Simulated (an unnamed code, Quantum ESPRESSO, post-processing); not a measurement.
# Charging Ag(111), 5 layers, part 3 of 5

How does the Fermi level of Ag(111), 5 layers move as charge is added against a counter-electrode?

Quantum ESPRESSO 7.5; plane-wave DFT, PBE, GBRV ultrasoft pseudopotentials; geometry by the unnamed code with PAW datasets.

So far. Step 3 (Ground state: charge -0.0217 e): Gauss's law asks for a slope of 180.95 q/A = -0.542 eV/Å in the gap; the run gives -0.540. Step 4 (Ground state: charge -0.0109 e): The electrode's potential over the Fermi level goes from 2.237 to 3.362 eV, the far face's from 4.477 to 4.480 eV.

### 5. Self-consistent run

Input file q2.in:

```
&control
  prefix = 'q2'
  outdir = './out'
  pseudo_dir = './pseudo'
  calculation = 'scf'
  tprnfor = .true.
/
&system
  ibrav = 0
  nat = 5
  ntyp = 1
  ecutwfc = 40
  ecutrho = 200
  occupations = 'smearing'
  smearing = 'mv'
  degauss = 0.02
  assume_isolated = 'esm'
  esm_bc = 'bc3'
  tot_charge = 0.0
/
&electrons
  conv_thr = 1e-08
  mixing_beta = 0.4
  electron_maxstep = 120
  mixing_mode = 'local-TF'
  startingpot = 'file'
/
ATOMIC_SPECIES
  Ag  107.8682  ag_pbe_v1.4.uspp.F.UPF
CELL_PARAMETERS angstrom
  2.89206673507891 0.00000000002887 0.00000000000000
  1.44603336751446 2.50460326203269 0.00000000000000
  0.00000000000000 0.00000000000000 24.44545040390000
ATOMIC_POSITIONS crystal
  Ag  0.666666666667 0.666666666667 -0.134044839092
  Ag  0.000000000000 0.000000000000 -0.037447617092
  Ag  0.333333333333 0.333333333333 0.059149605008
  Ag  0.666666666667 0.666666666667 0.157402404860
  Ag  -0.000000000000 -0.000000000000 0.256767061446
K_POINTS automatic
  12 12 1 0 0 0
```

Command:

```
cp -r out/q1.save out/q2.save
OMP_NUM_THREADS=1 mpirun -n 4 pw.x -nk 4 -in q2.in > q2.out
```

Output:

```text
[banner, memory and clock lines left out]
Program PWSCF v.7.5 starts
[...]
Message from routine setup:
[...]
number of electrons       =        95.00
     number of Kohn-Sham states=           58
     kinetic-energy cutoff     =      40.0000  Ry
     charge density cutoff     =     200.0000  Ry
[...]
number of k points=    19  Marzari-Vanderbilt smearing, width (Ry)=  0.0200
[...]
Dense  grid:    57195 G-vectors     FFT dimensions: (  25,  25, 216)
[...]
The initial density is read from file :
[...]
negative rho (up, down):  1.914E-03 0.000E+00
     Starting wfcs are   65 randomized atomic wfcs
[...]
negative rho (up, down):  1.942E-03 0.000E+00
[...]
estimated scf accuracy    <       0.45249521 Ry
[...]
negative rho (up, down):  2.556E-03 0.000E+00
[...]
estimated scf accuracy    <       0.24774849 Ry
[...]
negative rho (up, down):  1.600E-03 0.000E+00
[...]
estimated scf accuracy    <       0.02758599 Ry
[...]
negative rho (up, down):  9.178E-04 0.000E+00
[...]
estimated scf accuracy    <       0.00504101 Ry
[...]
negative rho (up, down):  8.336E-04 0.000E+00
[...]
estimated scf accuracy    <       0.00547204 Ry
[...]
negative rho (up, down):  8.632E-04 0.000E+00
[...]
estimated scf accuracy    <       0.00077203 Ry
[...]
negative rho (up, down):  8.918E-04 0.000E+00
[...]
estimated scf accuracy    <       0.00082819 Ry
[...]
negative rho (up, down):  1.085E-03 0.000E+00
[...]
estimated scf accuracy    <       0.00011327 Ry
[...]
negative rho (up, down):  1.086E-03 0.000E+00
[...]
estimated scf accuracy    <       0.00003831 Ry
[...]
negative rho (up, down):  1.406E-03 0.000E+00
[...]
estimated scf accuracy    <       0.00003791 Ry
[...]
negative rho (up, down):  1.621E-03 0.000E+00
[...]
estimated scf accuracy    <       0.00014687 Ry
[...]
negative rho (up, down):  1.757E-03 0.000E+00
[...]
estimated scf accuracy    <       0.00007221 Ry
[...]
negative rho (up, down):  1.909E-03 0.000E+00
[...]
estimated scf accuracy    <       0.00000585 Ry
[...]
negative rho (up, down):  1.889E-03 0.000E+00
[...]
estimated scf accuracy    <       0.00000410 Ry
[...]
negative rho (up, down):  1.952E-03 0.000E+00
[...]
estimated scf accuracy    <       0.00000270 Ry
[...]
negative rho (up, down):  1.963E-03 0.000E+00
[...]
estimated scf accuracy    <       0.00000295 Ry
[...]
negative rho (up, down):  1.965E-03 0.000E+00
[...]
estimated scf accuracy    <       0.00000025 Ry
[...]
negative rho (up, down):  1.950E-03 0.000E+00
[...]
estimated scf accuracy    <       0.00000015 Ry
[...]
negative rho (up, down):  1.946E-03 0.000E+00
[...]
estimated scf accuracy    <       0.00000017 Ry
[...]
negative rho (up, down):  1.968E-03 0.000E+00
[...]
estimated scf accuracy    <       0.00000008 Ry
[...]
negative rho (up, down):  1.970E-03 0.000E+00
[...]
estimated scf accuracy    <       0.00000001 Ry
[...]
negative rho (up, down):  1.970E-03 0.000E+00
[...]
the Fermi energy is    -4.5224 ev
!    total energy              =   -1478.05517654 Ry
     estimated scf accuracy    <          5.8E-09 Ry
     smearing contrib. (-TS)   =       0.00001294 Ry
     internal energy E=F+TS    =   -1478.05518949 Ry
[...]
one-electron contribution = -146263.69039623 Ry
     hartree contribution      =   73104.68647802 Ry
     xc contribution           =    -144.85554143 Ry
     ewald contribution        =   71825.80427015 Ry
     convergence has been achieved in  22 iterations
     negative rho (up, down):  1.970E-03 0.000E+00
[...]
Total force =     0.008429     Total SCF correction =     0.000683
[...]
```

Hardware: 4 MPI ranks of Arm Neoverse V1, shared host.

Numbers from this step:

- Fermi energy: -4.522 eV
- vacuum line at the lower end of the cell, over the Fermi level: 4.486 eV
- slope of the potential above: 3.42e-4 eV/Å
- vacuum line at the upper end of the cell, over the Fermi level: 4.522 eV

The run needed 22 iterations to bring the estimated error under 1e-08 Ry.

The electrode's potential over the Fermi level goes from 3.362 to 4.522 eV, the far face's from 4.480 to 4.486 eV.

### 6. Ground state: charge 0.0109 e

q3.in, as its differences from the input of step 5:

```diff
@@ -1,3 +1,3 @@
 &control
-  prefix = 'q2'
+  prefix = 'q3'
   outdir = './out'
@@ -18,3 +18,3 @@
   esm_bc = 'bc3'
-  tot_charge = 0.0
+  tot_charge = 0.0109
 /
```

Command:

```
cp -r out/q2.save out/q3.save
OMP_NUM_THREADS=1 mpirun -n 4 pw.x -nk 4 -in q3.in > q3.out
```

Output:

```text
[banner, memory and clock lines left out]
Program PWSCF v.7.5 starts
[...]
Message from routine setup:
[...]
number of electrons       =        94.99
     number of Kohn-Sham states=           57
     kinetic-energy cutoff     =      40.0000  Ry
     charge density cutoff     =     200.0000  Ry
[...]
number of k points=    19  Marzari-Vanderbilt smearing, width (Ry)=  0.0200
[...]
Dense  grid:    57195 G-vectors     FFT dimensions: (  25,  25, 216)
[...]
The initial density is read from file :
[...]
negative rho (up, down):  1.969E-03 0.000E+00
     Starting wfcs are   65 randomized atomic wfcs
[...]
negative rho (up, down):  1.970E-03 0.000E+00
[...]
estimated scf accuracy    <       0.44258836 Ry
[...]
negative rho (up, down):  2.605E-03 0.000E+00
[...]
estimated scf accuracy    <       0.24563432 Ry
[...]
negative rho (up, down):  1.633E-03 0.000E+00
[...]
estimated scf accuracy    <       0.02743350 Ry
[...]
negative rho (up, down):  9.802E-04 0.000E+00
[...]
estimated scf accuracy    <       0.00504836 Ry
[...]
negative rho (up, down):  8.827E-04 0.000E+00
[...]
estimated scf accuracy    <       0.00538912 Ry
[...]
negative rho (up, down):  9.068E-04 0.000E+00
[...]
estimated scf accuracy    <       0.00079712 Ry
[...]
negative rho (up, down):  9.268E-04 0.000E+00
[...]
estimated scf accuracy    <       0.00069292 Ry
[...]
negative rho (up, down):  1.124E-03 0.000E+00
[...]
estimated scf accuracy    <       0.00016427 Ry
[...]
negative rho (up, down):  1.125E-03 0.000E+00
[...]
estimated scf accuracy    <       0.00003197 Ry
[...]
negative rho (up, down):  1.130E-03 0.000E+00
[...]
estimated scf accuracy    <       0.00003168 Ry
[...]
negative rho (up, down):  1.717E-03 0.000E+00
[...]
estimated scf accuracy    <       0.00006597 Ry
[...]
negative rho (up, down):  1.714E-03 0.000E+00
[...]
estimated scf accuracy    <       0.00013328 Ry
[...]
negative rho (up, down):  1.800E-03 0.000E+00
[...]
estimated scf accuracy    <       0.00011248 Ry
[...]
negative rho (up, down):  1.851E-03 0.000E+00
[...]
estimated scf accuracy    <       0.00000658 Ry
[...]
negative rho (up, down):  1.837E-03 0.000E+00
[...]
estimated scf accuracy    <       0.00000760 Ry
[...]
negative rho (up, down):  1.876E-03 0.000E+00
[...]
estimated scf accuracy    <       0.00000408 Ry
[...]
negative rho (up, down):  2.007E-03 0.000E+00
[...]
estimated scf accuracy    <       0.00000731 Ry
[...]
negative rho (up, down):  2.014E-03 0.000E+00
[...]
estimated scf accuracy    <       0.00000033 Ry
[...]
negative rho (up, down):  2.005E-03 0.000E+00
[...]
estimated scf accuracy    <       0.00000032 Ry
[...]
negative rho (up, down):  1.998E-03 0.000E+00
[...]
estimated scf accuracy    <       0.00000029 Ry
[...]
negative rho (up, down):  2.003E-03 0.000E+00
[...]
estimated scf accuracy    <       0.00000030 Ry
[...]
negative rho (up, down):  1.997E-03 0.000E+00
[...]
estimated scf accuracy    <       0.00000018 Ry
[...]
negative rho (up, down):  2.011E-03 0.000E+00
[...]
estimated scf accuracy    <       0.00000009 Ry
[...]
negative rho (up, down):  2.009E-03 0.000E+00
[...]
estimated scf accuracy    <       0.00000002 Ry
[...]
negative rho (up, down):  2.009E-03 0.000E+00
[...]
estimated scf accuracy    <       0.00000001 Ry
[...]
negative rho (up, down):  2.016E-03 0.000E+00
[...]
the Fermi energy is    -5.7047 ev
!    total energy              =   -1478.05096185 Ry
     estimated scf accuracy    <          4.3E-09 Ry
     smearing contrib. (-TS)   =       0.00004240 Ry
     internal energy E=F+TS    =   -1478.05100425 Ry
[...]
one-electron contribution = -146255.43506216 Ry
     hartree contribution      =   73096.43151436 Ry
     xc contribution           =    -144.85172660 Ry
     ewald contribution        =   71825.80427015 Ry
     convergence has been achieved in  26 iterations
     negative rho (up, down):  2.016E-03 0.000E+00
[...]
Total force =     0.008423     Total SCF correction =     0.000685
[...]
```

Hardware: 4 MPI ranks.

Read from the output:

* Fermi energy: -5.705 eV
* vacuum line at the lower end of the cell, over the Fermi level: 4.491 eV
* slope of the potential above: 0.2719 eV/Å
* vacuum line at the upper end of the cell, over the Fermi level: 5.704 eV

The electrode's potential over the Fermi level goes from 4.522 to 5.704 eV, the far face's from 4.486 to 4.491 eV.

### 7. SCF with pw.x: charge 0.0217 e

q4.in, as its differences from the input of step 6:

```diff
@@ -1,3 +1,3 @@
 &control
-  prefix = 'q3'
+  prefix = 'q4'
   outdir = './out'
@@ -18,3 +18,3 @@
   esm_bc = 'bc3'
-  tot_charge = 0.0109
+  tot_charge = 0.0217
 /
```

Command:

```
cp -r out/q3.save out/q4.save
OMP_NUM_THREADS=1 mpirun -n 4 pw.x -nk 4 -in q4.in > q4.out
```

Output:

```text
[banner, memory and clock lines left out]
Program PWSCF v.7.5 starts
[...]
Message from routine setup:
[...]
number of electrons       =        94.98
     number of Kohn-Sham states=           57
     kinetic-energy cutoff     =      40.0000  Ry
     charge density cutoff     =     200.0000  Ry
[...]
number of k points=    19  Marzari-Vanderbilt smearing, width (Ry)=  0.0200
[...]
Dense  grid:    57195 G-vectors     FFT dimensions: (  25,  25, 216)
[...]
The initial density is read from file :
[...]
negative rho (up, down):  2.015E-03 0.000E+00
     Starting wfcs are   65 randomized atomic wfcs
[...]
negative rho (up, down):  1.985E-03 0.000E+00
[...]
estimated scf accuracy    <       0.42754108 Ry
[...]
negative rho (up, down):  2.600E-03 0.000E+00
[...]
estimated scf accuracy    <       0.23866919 Ry
[...]
negative rho (up, down):  1.651E-03 0.000E+00
[...]
estimated scf accuracy    <       0.02582386 Ry
[...]
negative rho (up, down):  1.027E-03 0.000E+00
[...]
estimated scf accuracy    <       0.00497419 Ry
[...]
negative rho (up, down):  9.242E-04 0.000E+00
[...]
estimated scf accuracy    <       0.00501603 Ry
[...]
negative rho (up, down):  9.602E-04 0.000E+00
[...]
estimated scf accuracy    <       0.00082103 Ry
[...]
negative rho (up, down):  9.773E-04 0.000E+00
[...]
estimated scf accuracy    <       0.00070112 Ry
[...]
negative rho (up, down):  1.154E-03 0.000E+00
[...]
estimated scf accuracy    <       0.00012811 Ry
[...]
negative rho (up, down):  1.151E-03 0.000E+00
[...]
estimated scf accuracy    <       0.00002796 Ry
[...]
negative rho (up, down):  1.440E-03 0.000E+00
[...]
estimated scf accuracy    <       0.00003085 Ry
[...]
negative rho (up, down):  1.750E-03 0.000E+00
[...]
estimated scf accuracy    <       0.00001923 Ry
[...]
negative rho (up, down):  1.762E-03 0.000E+00
[...]
estimated scf accuracy    <       0.00003692 Ry
[...]
negative rho (up, down):  1.989E-03 0.000E+00
[...]
estimated scf accuracy    <       0.00002000 Ry
[...]
negative rho (up, down):  2.011E-03 0.000E+00
[...]
estimated scf accuracy    <       0.00000097 Ry
[...]
negative rho (up, down):  1.992E-03 0.000E+00
[...]
estimated scf accuracy    <       0.00000117 Ry
[...]
negative rho (up, down):  2.014E-03 0.000E+00
[...]
estimated scf accuracy    <       0.00000063 Ry
[...]
negative rho (up, down):  2.022E-03 0.000E+00
[...]
estimated scf accuracy    <       0.00000169 Ry
[...]
negative rho (up, down):  2.052E-03 0.000E+00
[...]
estimated scf accuracy    <       0.00000077 Ry
[...]
negative rho (up, down):  2.049E-03 0.000E+00
[...]
estimated scf accuracy    <       0.00000012 Ry
[...]
negative rho (up, down):  2.048E-03 0.000E+00
[...]
estimated scf accuracy    <       0.00000003 Ry
[...]
negative rho (up, down):  2.054E-03 0.000E+00
[...]
the Fermi energy is    -6.8934 ev
!    total energy              =   -1478.04590271 Ry
     estimated scf accuracy    <          5.3E-09 Ry
     smearing contrib. (-TS)   =       0.00006570 Ry
     internal energy E=F+TS    =   -1478.04596842 Ry
[...]
one-electron contribution = -146247.13907853 Ry
     hartree contribution      =   73088.13666261 Ry
     xc contribution           =    -144.84782265 Ry
     ewald contribution        =   71825.80427015 Ry
     convergence has been achieved in  21 iterations
     negative rho (up, down):  2.054E-03 0.000E+00
[...]
Total force =     0.008450     Total SCF correction =     0.000836
[...]
```

This step gave:

* Fermi energy: -6.893 eV
* vacuum line at the lower end of the cell, over the Fermi level: 4.492 eV
* slope of the potential above: 0.5409 eV/Å
* vacuum line at the upper end of the cell, over the Fermi level: 6.893 eV

The electrode's potential over the Fermi level goes from 5.704 to 6.893 eV, the far face's from 4.491 to 4.492 eV.

### 8. Ground state: charge 0.0435 e

q5.in, as its differences from the input of step 7:

```diff
@@ -1,3 +1,3 @@
 &control
-  prefix = 'q4'
+  prefix = 'q5'
   outdir = './out'
@@ -18,3 +18,3 @@
   esm_bc = 'bc3'
-  tot_charge = 0.0217
+  tot_charge = 0.0435
 /
```

Command:

```
cp -r out/q4.save out/q5.save
OMP_NUM_THREADS=1 mpirun -n 4 pw.x -nk 4 -in q5.in > q5.out
```

Output:

```text
[banner, memory and clock lines left out]
Program PWSCF v.7.5 starts
[...]
Message from routine setup:
[...]
number of electrons       =        94.96
     number of Kohn-Sham states=           57
     kinetic-energy cutoff     =      40.0000  Ry
     charge density cutoff     =     200.0000  Ry
[...]
number of k points=    19  Marzari-Vanderbilt smearing, width (Ry)=  0.0200
[...]
Dense  grid:    57195 G-vectors     FFT dimensions: (  25,  25, 216)
[...]
The initial density is read from file :
[...]
negative rho (up, down):  2.054E-03 0.000E+00
     Starting wfcs are   65 randomized atomic wfcs
[...]
negative rho (up, down):  2.552E-03 0.000E+00
[...]
estimated scf accuracy    <       1.30388316 Ry
[...]
negative rho (up, down):  5.964E-03 0.000E+00
[...]
estimated scf accuracy    <       0.80579064 Ry
[...]
negative rho (up, down):  3.022E-03 0.000E+00
[...]
estimated scf accuracy    <       0.07677249 Ry
[...]
negative rho (up, down):  8.342E-04 0.000E+00
[...]
estimated scf accuracy    <       0.01637213 Ry
[...]
negative rho (up, down):  4.806E-04 0.000E+00
[...]
estimated scf accuracy    <       0.00568144 Ry
[...]
negative rho (up, down):  6.461E-04 0.000E+00
[...]
estimated scf accuracy    <       0.00282740 Ry
[...]
negative rho (up, down):  4.531E-04 0.000E+00
[...]
estimated scf accuracy    <       0.00139326 Ry
[...]
negative rho (up, down):  5.534E-04 0.000E+00
[...]
estimated scf accuracy    <       0.00010334 Ry
[...]
negative rho (up, down):  5.526E-04 0.000E+00
[...]
estimated scf accuracy    <       0.00034630 Ry
[...]
negative rho (up, down):  1.307E-03 0.000E+00
[...]
estimated scf accuracy    <       0.00036141 Ry
[...]
negative rho (up, down):  1.332E-03 0.000E+00
[...]
estimated scf accuracy    <       0.00014831 Ry
[...]
negative rho (up, down):  1.855E-03 0.000E+00
[...]
estimated scf accuracy    <       0.00010805 Ry
[...]
negative rho (up, down):  1.925E-03 0.000E+00
[...]
estimated scf accuracy    <       0.00001817 Ry
[...]
negative rho (up, down):  2.067E-03 0.000E+00
[...]
estimated scf accuracy    <       0.00000378 Ry
[...]
negative rho (up, down):  2.081E-03 0.000E+00
[...]
estimated scf accuracy    <       0.00000059 Ry
[...]
negative rho (up, down):  2.074E-03 0.000E+00
[...]
estimated scf accuracy    <       0.00000066 Ry
[...]
negative rho (up, down):  2.109E-03 0.000E+00
[...]
estimated scf accuracy    <       0.00000013 Ry
[...]
negative rho (up, down):  2.110E-03 0.000E+00
[...]
estimated scf accuracy    <       0.00000004 Ry
[...]
negative rho (up, down):  2.112E-03 0.000E+00
[...]
estimated scf accuracy    <       0.00000003 Ry
[...]
negative rho (up, down):  2.119E-03 0.000E+00
[...]
the Fermi energy is    -9.3323 ev
!    total energy              =   -1478.03286174 Ry
     estimated scf accuracy    <          1.4E-09 Ry
     smearing contrib. (-TS)   =       0.00008884 Ry
     internal energy E=F+TS    =   -1478.03295057 Ry
[...]
one-electron contribution = -146230.13477898 Ry
     hartree contribution      =   73071.13709874 Ry
     xc contribution           =    -144.83954048 Ry
     ewald contribution        =   71825.80427015 Ry
     convergence has been achieved in  20 iterations
     negative rho (up, down):  2.119E-03 0.000E+00
[...]
Total force =     0.008518     Total SCF correction =     0.000138
[...]
```

Read from the output:

* Fermi energy: -9.332 eV
* vacuum line at the lower end of the cell, over the Fermi level: 4.506 eV
* slope of the potential above: 1.084 eV/Å
* vacuum line at the upper end of the cell, over the Fermi level: 9.331 eV

The electrode's potential over the Fermi level goes from 6.893 to 9.331 eV, the far face's from 4.492 to 4.506 eV.

Gauss's law asks for a slope of 180.95 q/A = 1.087 eV/Å in the gap; the run gives 1.084.

Each curve counts from the Fermi level of its own run.

The potential energy (potential at -0.0217 e) oscillates, so the rows of the table below give means over windows of 2.43 Å about each position, cut where the curve ends. Its maxima inside the range that stand out by 2 % of the span (Å: eV): -2.1: 0.705, 0.2: 0.802, 2.6: 1.02, 5.1: 1.10, 8.5: 4.03. Its minima: -3.3: -22.6, -0.9: -22.8, 1.5: -22.6, 3.9: -22.8, 6.2: -22.4.

The runs together. Potential energy against z; means over each step:

| z (Å) | potential at -0.0217 e (eV) | potential at -0.0109 e (eV) | potential at 0 e (eV) | potential at 0.0109 e (eV) | potential at 0.0217 e (eV) | potential at 0.0435 e (eV) |
| --- | --- | --- | --- | --- | --- | --- |
| -11.01 | 4.48 | 4.48 | 4.49 | 4.49 | 4.49 | 4.51 |
| -8.58 | 4.48 | 4.48 | 4.49 | 4.49 | 4.49 | 4.51 |
| -6.15 | 4.37 | 4.37 | 4.38 | 4.38 | 4.38 | 4.40 |
| -3.72 | -7.71 | -7.71 | -7.70 | -7.70 | -7.70 | -7.70 |
| -1.29 | -8.69 | -8.68 | -8.68 | -8.68 | -8.68 | -8.68 |
| 1.14 | -8.54 | -8.53 | -8.53 | -8.53 | -8.53 | -8.53 |
| 3.57 | -8.55 | -8.55 | -8.55 | -8.56 | -8.56 | -8.56 |
| 6.00 | -8.36 | -8.36 | -8.37 | -8.37 | -8.36 | -8.36 |
| 8.43 | 3.51 | 3.68 | 3.87 | 4.06 | 4.27 | 4.72 |
| 10.86 | 2.97 | 3.73 | 4.52 | 5.33 | 6.16 | 7.86 |

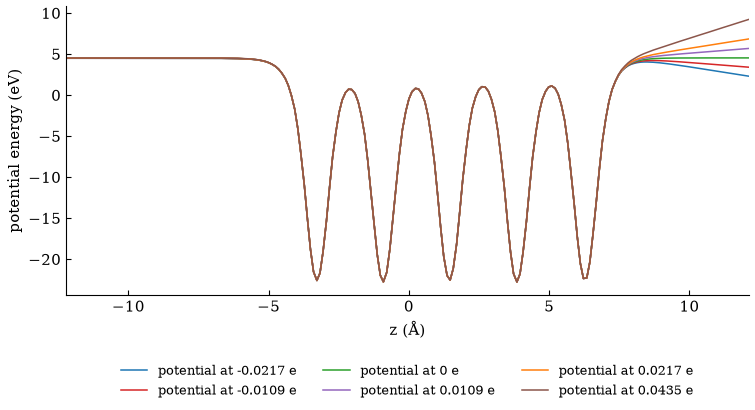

Potential energy against z.

### 9. Potential against charge, and the capacitance

Numbers from this step:

| Item | Value |
| --- | --- |
| mean capacitance (straight-line fit) | 2.031 μF/cm² |
| effective gap ε₀/C | 4.359 Å |

The electrode's potential less the Fermi level by charge of the slab:

| charge of the slab (1e13 e/cm²) | electrode's potential less the Fermi level (eV) |
| --- | --- |
| -3.00 | 2.24 |
| -1.50 | 3.36 |
| 0.00 | 4.52 |
| 1.50 | 5.70 |
| 3.00 | 6.89 |
| 6.01 | 9.33 |

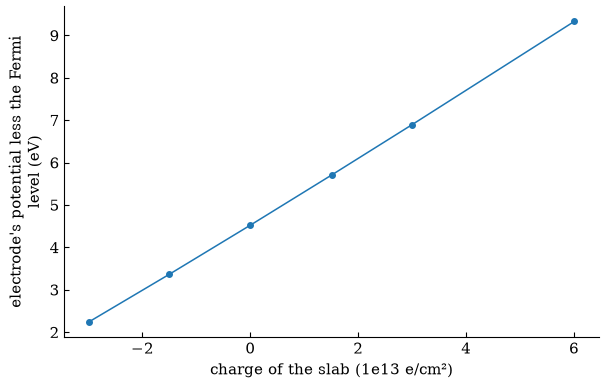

Electrode's potential less the Fermi level, plotted against charge of the slab.

Differential capacitance against charge of the slab:

```csv
charge of the slab (1e13 e/cm²),differential capacitance (μF/cm²)
-2.25,2.12
-0.75,2.08
0.75,2.04
2.25,2.01
4.50,1.98
```

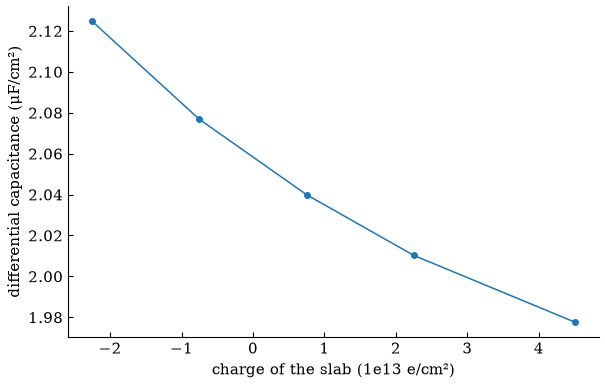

Differential capacitance, plotted against charge of the slab.

[end of part 3 of 5]

[Logs are printed without paths, hosts, clocks, repeated set-up lines and the standing remarks that a program may print on its own settings, such as how far it seeks lower states.]

[Hosts, paths, dates, database ids (printed as entryN), source tags and the programs' standing remarks are cut or masked in the printed files.]

[Maps of the electrostatic potential energy from the unnamed code leave out the sawtooth potential of an applied field or a dipole correction, so their vacuum need not be flat; planar profiles and work functions include it.]
